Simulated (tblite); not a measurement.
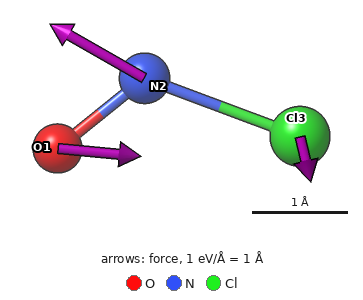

Starting geometry of NOCl with the computed forces as purple arrows. Style: ball-and-stick. Shown face on.

Theory: GFN2-xTB geometry optimisation, gas phase (tblite 0.8.0). 

Question: What follows when this structure is relaxed?

Answer: It isn't relaxed: the largest force vector, on N2, is 1.16 eV/Å. The atoms end up moving mostly along the starting forces (cosine between the two patterns 0.94). The largest move after the best rigid fit is that of N2, 0.045 Å. By element the largest moves are N 0.045 Å, O 0.033 Å, Cl 0.021 Å. Some distances before and after: N2–Cl3 1.747 → 1.793 Å, O1–N2 1.177 → 1.163 Å. Among the angles between lasting bonds that change: O1–N2–Cl3 120.6° → 115.6°. After 5 geometry steps the energy has fallen by 1.00 kcal/mol.

The GFN2-xTB geometry optimisation behind this (3 atoms in its input) needed 0.02 s of wall time on one thread of Arm Neoverse V1, with a peak memory of 0.17 GiB. The host was shared with other jobs.
